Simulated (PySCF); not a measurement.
**C5H10: excited-state calculation**

C5H10, computed with TDDFT CAM-B3LYP/def2-SVPD, vertical, IEF-PCM chloroform (non-equilibrium linear response), core orbitals frozen in the response (PySCF 2.14.0).

The geometry comes from this level: PBE0-D3(BJ)/def2-SVP.

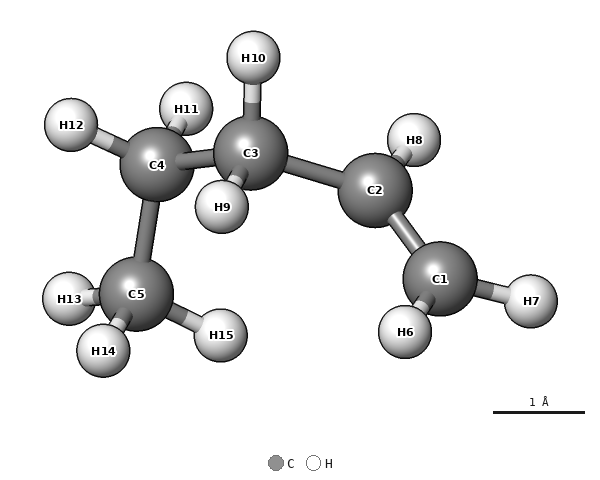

**Figure 1.** The input geometry (ball-and-stick view, seen at a tilt; atoms are numbered from 1 in the order of the input). Bond lengths as drawn: C–C 1.33 to 1.53 Å and C–H 1.09 to 1.11 Å.

**Input file**
```
{"job": {"xc": "CAM-B3LYP", "basis": "def2-SVPD", "nstates": 8, "ntriplets": 0, "solvent": "chloroform", "kind": "uv"}, "charge": 0, "multiplicity": 1}
C      2.139264    -0.794289    -0.026588
C      1.349379     0.259030    -0.239897
C      0.250297     0.723860     0.662352
C     -1.124592     0.732257    -0.012150
C     -1.613071    -0.649891    -0.413779
H      2.032592    -1.412766     0.870399
H      2.923801    -1.075685    -0.734017
H      1.491294     0.846639    -1.157024
H      0.219400     0.090186     1.565770
H      0.480716     1.748499     1.005525
H     -1.084424     1.386119    -0.902065
H     -1.851498     1.201233     0.671798
H     -2.599141    -0.603605    -0.900946
H     -1.705345    -1.308483     0.465609
H     -0.913086    -1.135112    -1.111367
```

The first line tells a small driver script what to run in PySCF; the rest is the geometry in Å.

Launched with:
```bash
OMP_NUM_THREADS=1 python <driver script> task.json out
```

**The program's output**
```
coarse grid: 11632 points
cycle   1  E = -196.2107664060  dE =  3.378e-01  |g| = 2.722e-01  |ddm| = 5.471e+00
cycle   2  E = -196.2224148613  dE = -1.165e-02  |g| = 2.015e-01  |ddm| = 8.004e-01
cycle   3  E = -196.2330748728  dE = -1.066e-02  |g| = 2.282e-02  |ddm| = 3.130e-01
cycle   4  E = -196.2332289379  dE = -1.541e-04  |g| = 6.729e-03  |ddm| = 6.429e-02
cycle   5  E = -196.2332403231  dE = -1.139e-05  |g| = 1.781e-03  |ddm| = 1.638e-02
cycle   6  E = -196.2332412115  dE = -8.884e-07  |g| = 3.085e-04  |ddm| = 3.639e-03
final grid: 109760 points
cycle   7  E = -196.2758596592  dE = -2.971e-05  |g| = 2.997e-03  |ddm| = 7.875e-02
cycle   8  E = -196.2758604656  dE = -8.064e-07  |g| = 2.531e-03  |ddm| = 1.151e-02
cycle   9  E = -196.2758621473  dE = -1.682e-06  |g| = 1.550e-04  |ddm| = 3.610e-03
cycle  10  E = -196.2758621515  dE = -4.283e-09  |g| = 1.157e-04  |ddm| = 6.414e-04
cycle  11  E = -196.2758621550  dE = -3.434e-09  |g| = 2.016e-05  |ddm| = 1.987e-04
cycle  12  E = -196.2758621551  dE = -1.043e-10  |g| = 5.962e-06  |ddm| = 4.520e-05
```

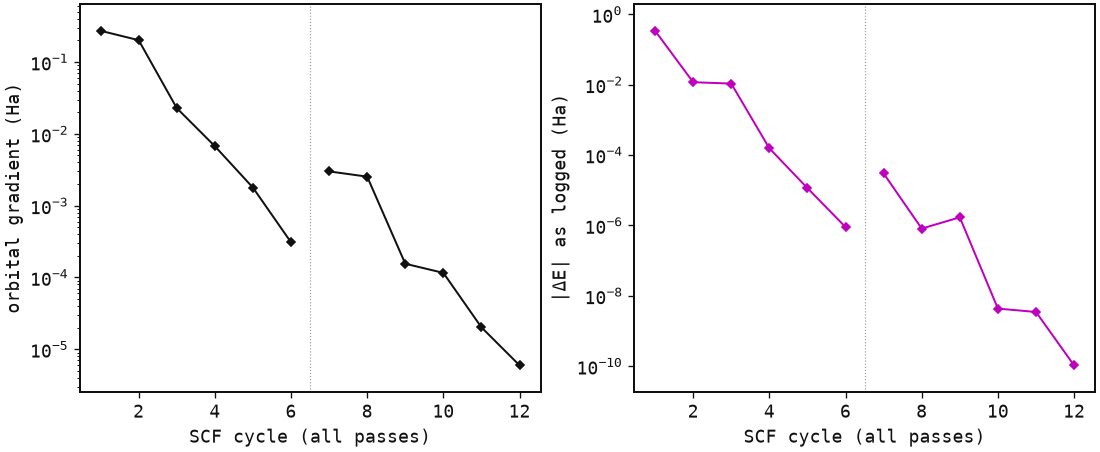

**Figure 2.** Convergence of the self-consistent field: orbital gradient and size of the energy change against the SCF cycle. The dotted line marks the change from a coarse to the final integration grid. The first 6 cycles use a coarse grid, the final grid takes over at cycle 7, and the field converges after 12 cycles in all.

```
converged SCF energy = -196.2758621551

Static polarisability (au): isotropic 78.213, principal 69.569 71.937 93.133

Singlet excitations
state   eV       nm        f      main configurations
  1   7.1520    173.4   0.49763   H->L 0.91
  2   7.3526    168.6   0.04835   H->L+1 0.70, H->L+3 0.20
  3   7.8534    157.9   0.00151   H->L+2 0.51, H->L+3 0.18, H->L+4 0.12
  4   7.9605    155.7   0.00164   H-1->L 0.50, H-4->L 0.20
  5   8.1817    151.5   0.02765   H->L+4 0.44, H->L+2 0.26, H->L+1 0.11
  6   8.5096    145.7   0.01026   H->L+3 0.41, H->L+4 0.33, H->L+1 0.10
  7   8.5968    144.2   0.00391   H-2->L 0.68
  8   8.9442    138.6   0.00629   H-1->L 0.32, H-1->L+1 0.25, H-4->L 0.22
```

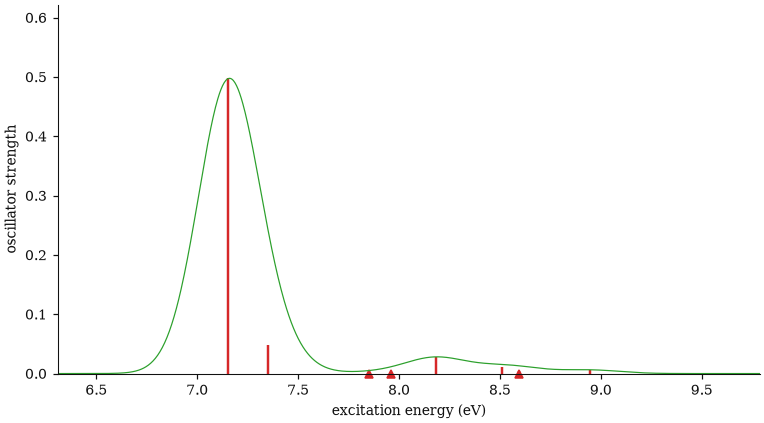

**Figure 3.** Computed excitations as sticks (degenerate states added up, dark ones marked on the axis), with a Gaussian envelope of 0.35 eV full width at half maximum, scaled to the tallest. Of the 8 states the lowest lies at 7.15 eV (f = 0.498); the strongest line is at 7.15 eV, or 173 nm (f = 0.498).

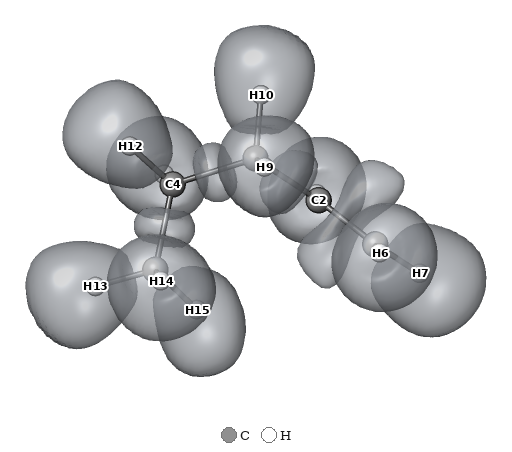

**Figure 4.** Isosurface of the ELF at 0.75 (grey), seen face on. Core shells and regions of very low density are left out. The ELF exceeds this value in four regions between bonded C–C atoms (shared pairs) and ten regions around hydrogen nuclei. Profiles from the grid: C–C (1.33 Å): the ELF peaks at about 0.95 between the atoms (a double or triple bond).

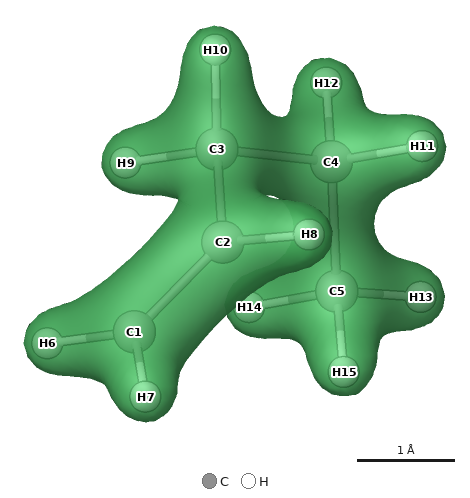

**Figure 5.** Isosurface of the total electron density at 1 e/Å³ (green), seen at an oblique angle. At this value the surface is in one piece. On the grid the lowest density along these lines, outside the cores, is 2.3 e/Å³ (C–C, 1.33 Å), 1.9 e/Å³ (C–H, 1.09 Å) and 1.8 e/Å³ (C–C, 1.50 Å).

**Summary**

```tsv
quantity	value
outcome	converged
total energy	−196.275862 hartree
HOMO	−8.69 eV
LUMO	1.38 eV
dipole moment	0.56 D
mean polarisability	78.21 a.u.
lowest excitation	7.15 eV
hardware	1 CPU thread, shared host
wall time	24 s
peak memory	0.9 GiB
```

Hardware: one thread of Arm Neoverse V1. The machine was shared with other jobs.
